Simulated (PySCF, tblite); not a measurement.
**C3H7BBrN: geometry, infrared bands and NMR shifts**

Aim: predict the infrared bands and NMR shifts of C3H7BBrN (`C=CCNBBr`).

The runs use tblite 0.8.0 and PySCF 2.14.0, with density-fitted response routines of our own; the level of theory stands in each step. All values are computed, except where a source is named. Atoms count from 0, in the outputs and in this text.

### Step 1. Starting geometry

13 atoms, charge 0, multiplicity 1; geometry from: force field or distance geometry start.

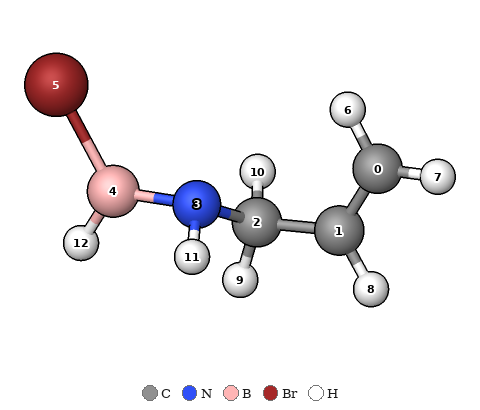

The starting geometry (carbon grey, nitrogen blue, boron pink, bromine red, hydrogen white), atoms numbered; sticks join atoms by distance.

### Step 2. Optimising the geometry with GFN2-xTB

The job: settings as JSON, then the geometry in Å.

```
{"job": {"kind": "relax", "xc": "GFN2-xTB", "basis": "xTB"}, "charge": 0, "multiplicity": 1}
C      2.219500    -0.236600    -0.173700
C      1.173900    -0.788900     0.454700
C     -0.221000    -0.636300    -0.027900
N     -0.633600     0.781900     0.041600
B     -2.034600     0.949400    -0.526900
Br    -2.319300     2.173300    -2.092700
H      2.058100     0.365300    -1.071400
H      3.226100    -0.366800     0.206000
H      1.368400    -1.394900     1.353000
H     -0.905800    -1.267600     0.597100
H     -0.279800    -0.996600    -1.085800
H     -0.696600     1.038700     1.061700
H     -2.959700     0.379700    -0.053600
```

Run with:

```bash
$ OMP_NUM_THREADS=1 python probes_run.py task.json out
```

The driver reads the jobs from task.json and runs them one after another.

The log of the run:

```text
step      E/eV     max force
  0    -495.61311    2.108
  1    -495.79334    1.661
  2    -495.90267    0.998
  3    -495.94466    0.631
  4    -495.96434    0.376
  5    -495.97191    0.320
  6    -495.98622    0.379
  7    -495.99376    0.291
  8    -496.00239    0.303
  9    -496.01298    0.359
 10    -496.02769    0.411
 11    -496.04385    0.497
 12    -496.06566    0.769
 13    -496.10094    1.339
 14    -496.15292    1.522
 15    -496.13528    2.891
 16    -496.36893    0.807
 17    -496.44669    0.777
 18    -496.49150    0.582
 19    -496.52288    0.674
 20    -496.56795    0.761
 21    -496.60812    0.656
 22    -496.65679    0.612
 23    -496.69403    0.681
 24    -496.77331    0.760
 25    -496.85064    0.962
 26    -496.92577    0.788
 27    -496.97845    0.526
 28    -497.01363    0.517
 29    -497.04616    0.501
 30    -497.07189    0.468
 31    -497.08254    0.425
 32    -497.09287    0.250
 33    -497.09794    0.214
 34    -497.10331    0.158
 35    -497.10796    0.176
 36    -497.11226    0.206
 37    -497.11601    0.187
 38    -497.11964    0.140
 39    -497.12259    0.133
 40    -497.12435    0.098
 41    -497.12538    0.099
 42    -497.12641    0.090
 43    -497.12748    0.082
 44    -497.12819    0.052
 45    -497.12850    0.037
 46    -497.12868    0.037
 47    -497.12888    0.054
 48    -497.12906    0.050
 49    -497.12918    0.027
 50    -497.12924    0.020
 51    -497.12929    0.017
 52    -497.12936    0.024
 53    -497.12943    0.022
 54    -497.12949    0.019
 55    -497.12955    0.022
 56    -497.12962    0.022
 57    -497.12971    0.023
 58    -497.12981    0.028
 59    -497.12990    0.024
 60    -497.12999    0.027
 61    -497.13007    0.029
 62    -497.13017    0.026
 63    -497.13027    0.027
 64    -497.13038    0.026
 65    -497.13050    0.030
 66    -497.13065    0.031
 67    -497.13088    0.043
 68    -497.13121    0.057
 69    -497.13159    0.050
 70    -497.13191    0.055
 71    -497.13213    0.044
 72    -497.13232    0.041
 73    -497.13264    0.058
 74    -497.13317    0.071
 75    -497.13381    0.077
 76    -497.13421    0.052
 77    -497.13441    0.054
 78    -497.13463    0.074
 79    -497.13491    0.087
 80    -497.13531    0.065
 81    -497.13597    0.058
 82    -497.13665    0.061
 83    -497.13760    0.095
 84    -497.13882    0.099
 85    -497.14169    0.161
 86    -497.14463    0.252
 87    -497.13855    0.608
 88    -497.14846    0.190
 89    -497.15120    0.171
 90    -497.15563    0.390
 91    -497.15987    0.157
 92    -497.16313    0.085
 93    -497.16098    0.606
 94    -497.16802    0.098
 95    -497.17007    0.093
 96    -497.16924    0.404
 97    -497.17453    0.137
 98    -497.17579    0.054
 99    -497.17683    0.174
100    -497.17764    0.073
101    -497.17825    0.058
102    -497.17969    0.076
103    -497.18036    0.090
104    -497.18091    0.095
105    -497.18195    0.083
106    -497.18299    0.118
107    -497.18360    0.090
108    -497.18398    0.088
109    -497.18397    0.116
110    -497.18455    0.093
111    -497.18490    0.084
112    -497.18552    0.066
113    -497.18593    0.072
114    -497.18633    0.052
115    -497.18680    0.054
116    -497.18732    0.080
117    -497.18768    0.089
118    -497.18806    0.079
119    -497.18848    0.062
120    -497.18904    0.073
121    -497.18964    0.066
122    -497.19041    0.087
123    -497.19157    0.113
124    -497.19311    0.146
125    -497.19558    0.227
126    -497.19592    0.331
127    -497.19978    0.520
128    -497.20716    0.180
129    -497.21260    0.198
130    -497.21688    0.180
131    -497.21813    0.356
132    -497.21840    0.294
133    -497.22250    0.135
134    -497.22422    0.123
135    -497.22599    0.139
136    -497.23055    0.164
137    -497.23346    0.150
138    -497.23321    0.318
139    -497.23545    0.163
140    -497.23571    0.131
141    -497.23668    0.079
142    -497.23714    0.056
143    -497.23765    0.084
144    -497.23841    0.104
145    -497.23924    0.087
146    -497.23997    0.118
147    -497.24051    0.088
148    -497.24099    0.079
149    -497.24131    0.057
150    -497.24154    0.025
151    -497.24170    0.030
152    -497.24183    0.029
153    -497.24193    0.028
154    -497.24204    0.025
155    -497.24214    0.021
156    -497.24222    0.021
157    -497.24227    0.019
158    -497.24229    0.013
159    -497.24231    0.011
160    -497.24232    0.009
```

The steps of the relaxation: (not every step is listed)

```
step  energy from step 0 (eV)  largest force (eV/Å)
   0                   0.0000                2.1079
   1                  -0.1802                1.6607
   2                  -0.2896                0.9983
   3                  -0.3315                0.6305
   4                  -0.3512                0.3761
   5                  -0.3588                0.3196
   6                  -0.3731                0.3786
   7                  -0.3807                0.2909
   8                  -0.3893                0.3027
  22                  -1.0437                0.6119
  36                  -1.4991                0.2058
  50                  -1.5161                0.0198
  64                  -1.5173                0.0258
  78                  -1.5215                0.0739
  92                  -1.5500                0.0852
 106                  -1.5699                0.1179
 120                  -1.5759                0.0728
 134                  -1.6111                0.1230
 148                  -1.6279                0.0790
 155                  -1.6290                0.0212
 156                  -1.6291                0.0211
 157                  -1.6292                0.0187
 158                  -1.6292                0.0127
 159                  -1.6292                0.0112
 160                  -1.6292                0.0085
```

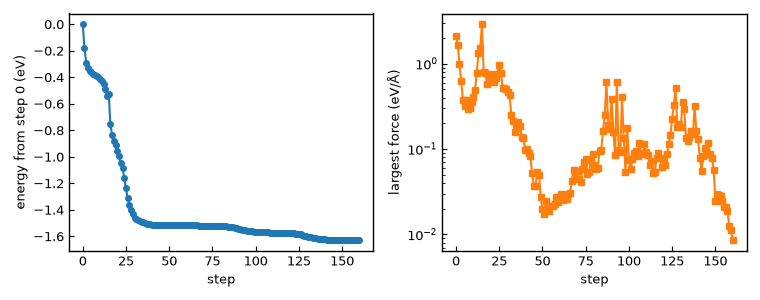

Energy and force, step by step.

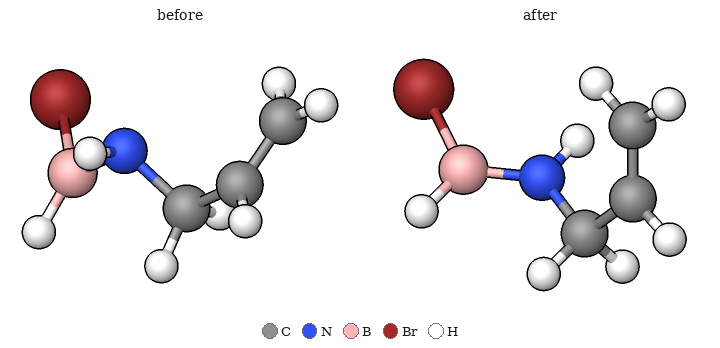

Before and after, at one scale.

Distances of close pairs at the start and the end, largest changes first:

```
  bond  before (Å)  after (Å)  change (Å)
 N3–B4       1.521      1.375      -0.146
B4–Br5       2.008      1.889      -0.119
N3–H11       1.054      1.013      -0.041
 C2–N3       1.479      1.445      -0.033
 C2–H9       1.122      1.095      -0.027
 C0–C1       1.339      1.319      -0.020
C2–H10       1.119      1.099      -0.020
 C1–C2       1.484      1.504      +0.020
```

The end geometry stands in the next job.

### Step 3. Vibrational analysis with GFN2-xTB

The job: settings as JSON, then the geometry in Å.

```
{"job": {"kind": "ir", "xc": "GFN2-xTB", "basis": "xTB"}, "charge": 0, "multiplicity": 1}
C      1.879346     0.163696     0.361881
C      1.120751    -0.915314     0.344401
C     -0.303640    -0.974676    -0.133486
N     -0.765501     0.254519    -0.737035
B     -1.761611     1.089570    -0.288311
Br    -2.124741     2.660751    -1.271585
H      1.522181     1.124758     0.030691
H      2.893900     0.134223     0.718299
H      1.501955    -1.865233     0.694017
H     -0.955420    -1.209146     0.714287
H     -0.395875    -1.796224    -0.857822
H     -0.232328     0.488999    -1.565351
H     -2.383405     0.844563     0.671999
```

The log of the run:

```text
mode    cm-1     km/mol
  1      62.4      1.23
  2     100.8      1.69
  3     112.0      1.75
  4     210.2      4.85
  5     291.8      1.87
  6     314.5      2.20
  7     539.9     16.09
  8     569.5     16.30
  9     674.7    139.84
 10     705.3      4.40
 11     799.7      0.38
 12     897.5     12.11
 13     931.9      1.40
 14     952.7      3.19
 15    1007.4      3.60
 16    1027.2     15.39
 17    1051.1     69.75
 18    1115.1     19.25
 19    1188.8     52.74
 20    1276.0      4.17
 21    1288.7     12.91
 22    1329.7      2.57
 23    1410.8      0.22
 24    1450.9     11.73
 25    1475.7    356.08
 26    1719.7     12.30
 27    2649.9     89.53
 28    2886.2     42.17
 29    2952.8     22.24
 30    3064.8     35.46
 31    3108.1     18.44
 32    3136.4     41.22
 33    3409.2     15.35
```

Which atoms move in the most intense modes:

```
cm⁻¹  km/mol                                 atoms
 675   139.8  H11 26 %, N3 22 %, H12 21 %, B4 20 %
1051    69.8                              H12 62 %
1189    52.7           H9 46 %, H10 28 %, H11 12 %
1476   356.1            N3 50 %, B4 27 %, H11 13 %
2650    89.5                              H12 92 %
2886    42.2                              H10 91 %
3065    35.5                               H8 91 %
3136    41.2                      H7 73 %, H6 16 %
```

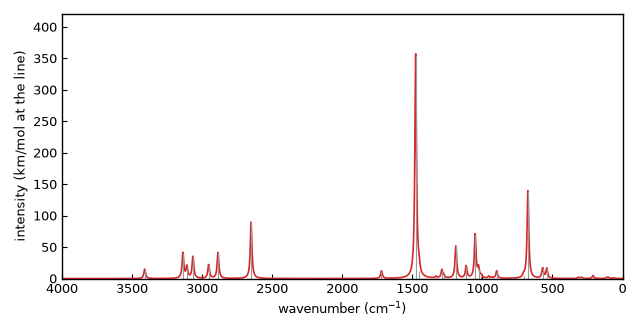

The infrared spectrum from these modes, unscaled. Lines are broadened to a width of 14 cm⁻¹ (Lorentzian).

### Step 4. Shielding tensors: PBE0/pcSseg-1

Same as in step 3 but for these lines:

```diff
@@ -1,2 +1,2 @@
-{"job": {"kind": "ir", "xc": "GFN2-xTB", "basis": "xTB"}, "charge": 0, "multiplicity": 1}
+{"job": {"kind": "nmr", "xc": "PBE0", "basis": "pcSseg-1"}, "charge": 0, "multiplicity": 1}
 C      1.879346     0.163696     0.361881
```

Method: GIAO PBE0/pcSseg-1 NMR shielding, non-relativistic, gas phase.

The log of the run:

```text
coarse grid: 50480 points
cycle   1  E = -2771.4608267305  dE = -5.363e-01  |g| = 7.537e-01  |ddm| = 3.242e+00
cycle   2  E = -2771.4633689571  dE = -2.542e-03  |g| = 4.869e-01  |ddm| = 5.877e-01
cycle   3  E = -2771.4922960261  dE = -2.893e-02  |g| = 1.852e-01  |ddm| = 4.127e-01
cycle   4  E = -2771.4994221251  dE = -7.126e-03  |g| = 4.680e-02  |ddm| = 1.541e-01
cycle   5  E = -2771.4998614872  dE = -4.394e-04  |g| = 8.867e-03  |ddm| = 3.616e-02
cycle   6  E = -2771.4998807777  dE = -1.929e-05  |g| = 2.189e-03  |ddm| = 9.436e-03
cycle   7  E = -2771.4998817061  dE = -9.284e-07  |g| = 1.033e-03  |ddm| = 2.355e-03
final grid: 106504 points
cycle   8  E = -2771.4999404092  dE =  4.206e-07  |g| = 1.704e-03  |ddm| = 2.410e-03
cycle   9  E = -2771.4999390043  dE =  1.405e-06  |g| = 2.898e-03  |ddm| = 3.435e-03
cycle  10  E = -2771.4999411456  dE = -2.141e-06  |g| = 1.127e-04  |ddm| = 2.180e-03
cycle  11  E = -2771.4999411488  dE = -3.177e-09  |g| = 1.129e-05  |ddm| = 9.688e-05
cycle  12  E = -2771.4999411488  dE = -1.228e-11  |g| = 6.289e-06  |ddm| = 1.326e-05
converged SCF energy = -2771.4999411488

GIAO shielding tensors (ppm)
atom      isotropic    diamagn.    paramagn.     s11        s22        s33       span
  0 C       67.046     255.199    -188.153    -46.968     70.142    177.965    224.933
  1 C       40.823     257.168    -216.345    -77.796     47.923    152.341    230.137
  2 C      132.965     243.619    -110.653    116.887    124.788    157.221     40.334
  3 N      126.036     322.949    -196.913     20.547    174.757    182.803    162.256
  4 B       64.349     194.209    -129.859     34.541     56.509    101.997     67.457
  5 Br    2469.936    3124.408    -654.472   2012.829   2645.759   2751.220    738.391
  6 H       26.024      32.624      -6.600     23.813     24.229     30.030      6.217
  7 H       26.128      28.956      -2.828     24.103     25.181     29.101      4.998
  8 H       25.474      30.374      -4.899     24.088     25.023     27.313      3.225
  9 H       27.600      29.948      -2.348     23.343     27.857     31.601      8.258
 10 H       27.733      28.707      -0.974     22.366     27.178     33.655     11.290
 11 H       27.212      33.172      -5.959     21.248     29.249     31.140      9.892
 12 H       26.464      29.822      -3.358     23.426     25.835     30.130      6.704
```

It took 43 s on 1 thread of Arm Neoverse N1, shared host; peak memory 0.71 GiB.

The references, computed at this level on geometries of the same kind, shield at (ppm): ¹H TMS 31.72, ¹³C TMS 186.9, ¹⁵N NH3 267.7, ¹¹B BF3·OEt2 100.1, ⁷⁹Br HBr 2622. Their shielding less the atom's gives the shift. The references are single molecules in the gas phase, so shifts against H2O, NH3, PH3, H3PO4 or CFCl3 are not on the usual liquid scales and can be off by tens of ppm. Atoms listed in one row are averaged.

```
  atoms                                 environment  σ (ppm)  δ (ppm)  δ scaled to CDCl3
     C1                                   alkene CH     40.8    146.1              140.7
     C0                        terminal =CH2 carbon     67.0    119.9              115.1
     C2                 allylic sp3 CH2 bonded to N    133.0     54.0               50.7
     H8                    hydrogen on an alkene CH    25.47     6.24               5.99
     H6          hydrogen on a terminal =CH2 carbon    26.02     5.69               5.47
     H7          hydrogen on a terminal =CH2 carbon    26.13     5.59               5.37
    H12         hydrogen on a boron bonded to Br, N    26.46     5.25                  –
    H11       hydrogen on a nitrogen bonded to C, B    27.21     4.50                  –
H9, H10  hydrogen on an allylic sp3 CH2 bonded to N    27.67     4.05               3.92
     N3                  nitrogen bonded to C, B, H    126.0    141.7                  –
     B4                    boron bonded to Br, N, H     64.3     35.7                  –
    Br5                         bromine bonded to B     2470      152                  –
```

The scaled column applies a straight-line fit of computed shieldings to shifts measured in CDCl3, with any fitted terms for Cl, Br or S neighbours (root-mean-square error 0.16 ppm for H, 1.9 ppm for C).

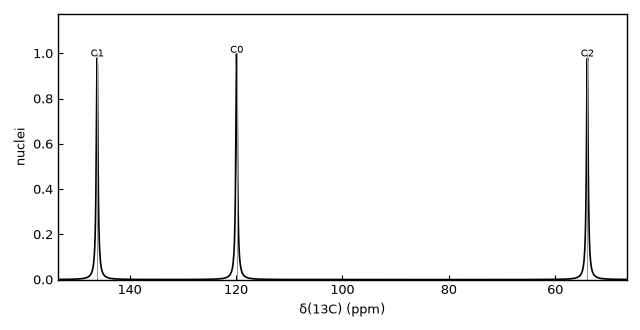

¹³C lines at the computed shifts, without couplings. Lines are broadened to a width of 0.37 ppm (Lorentzian).

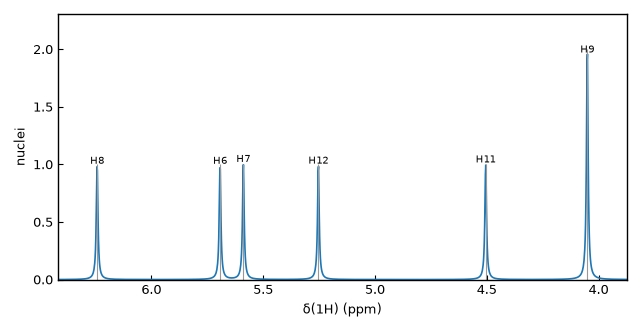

¹H lines at the computed shifts, without couplings. Lines are broadened to a width of 0.01 ppm (Lorentzian).

Charges from the same density, by scheme (e):

```
atoms  Mulliken    IAO  Hirshfeld  ESP fit
   C0     -0.14  -0.32      -0.11    -0.48
   C1     -0.29  -0.15      -0.04    -0.07
   C2      0.06  -0.15      -0.01     0.14
   N3     -0.50  -0.37      -0.16    -0.24
   B4      0.32   0.00       0.10    -0.03
  Br5     -0.28  -0.06      -0.10    -0.14
```

Hirshfeld charges:

C0 -0.11; C1 -0.04; C2 -0.01; N3 -0.16; B4 0.10; Br5 -0.10; H6 0.04; H7 0.05; H8 0.05; H9 0.06; H10 0.05; H11 0.12; H12 -0.06

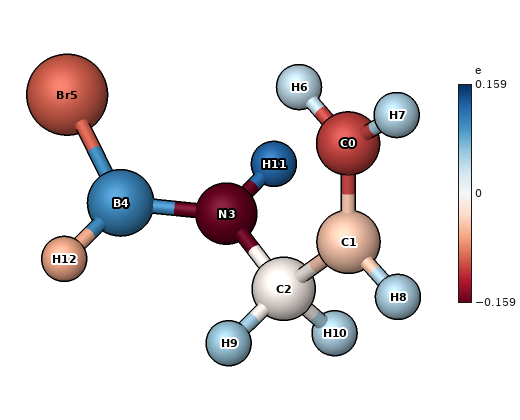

Hirshfeld charges, as colours on the atoms.

Mayer bond orders: C0–C1 1.99, C1–C2 1.02, C2–N3 0.96, N3–B4 1.35, B4–Br5 1.04.

The fields below are evaluated on a grid from the run's orbitals.

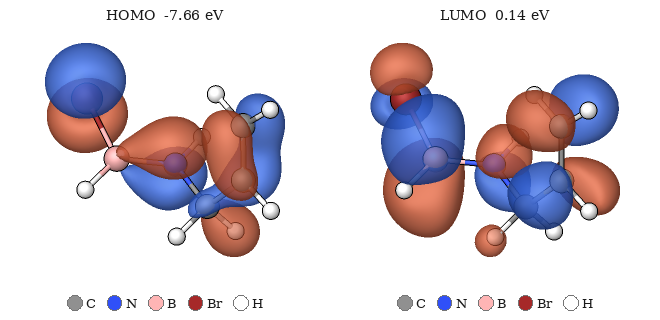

Frontier orbitals at PBE0/pcSseg-1; each surface holds 70 % of the orbital's density, blue and red mark the sign.

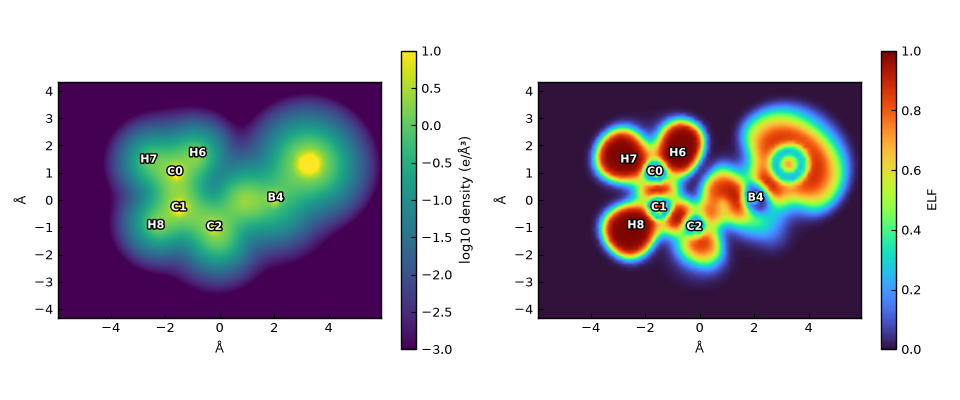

Density (left) and ELF (right) in a plane through or near 7 of the atoms.

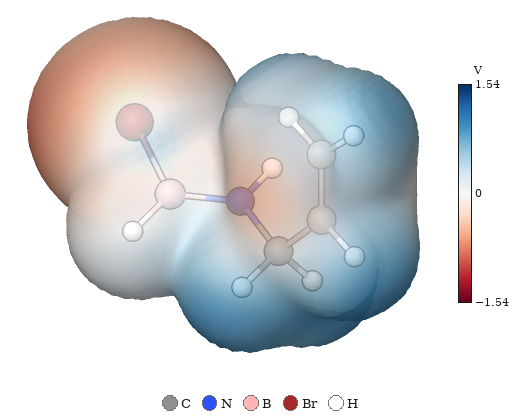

Electrostatic potential on the surface of density 0.002 e/bohr³; red is low, blue high. It runs from -0.74 V near Br5 to 1.54 V near H11.

### Step 5. Summary of results

```
                                                              quantity                                   value
                             strongest single infrared mode (GFN2-xTB)                   1476 cm⁻¹, 356 km/mol
                                          zero-point energy (GFN2-xTB)                           62.5 kcal/mol
                                ¹³C shifts against TMS (PBE0/pcSseg-1)                  146.1, 119.9, 54.0 ppm
¹H shifts against TMS (PBE0/pcSseg-1, means over atoms taken as alike)  6.24, 5.69, 5.59, 5.25, 4.50, 4.05 ppm
                                ¹⁵N shifts against NH3 (PBE0/pcSseg-1)                               141.7 ppm
                           ¹¹B shifts against BF3·OEt2 (PBE0/pcSseg-1)                                35.7 ppm
                               ⁷⁹Br shifts against HBr (PBE0/pcSseg-1)                                 152 ppm
                                 surface potential, least and greatest                      -0.74 V and 1.54 V
```

In words: Relaxing lowered the energy by 1.629 eV in 160 steps; the close pair that moved most is N3–B4, from 1.521 to 1.375 Å. All 33 modes are real, so the xTB geometry is a minimum. The strongest single mode, at 1476 cm⁻¹, moves mainly N3 and B4. Unscaled tight-binding wavenumbers are off by several per cent, some by more. Its intensities can rank the bands wrongly. The most deshielded carbon is C1 (alkene CH), at 146.1 ppm: the olefinic region. The most deshielded hydrogen is H8 (hydrogen on an alkene CH), at 6.24 ppm: attached to an sp2 carbon and in the plane of the double bond. At PBE0/pcSseg-1: The largest span, 738 ppm, is at Br5, where the paramagnetic term is -654 ppm. Spin-orbit coupling is left out, which matters for shieldings and couplings at and beside the heavy atoms.
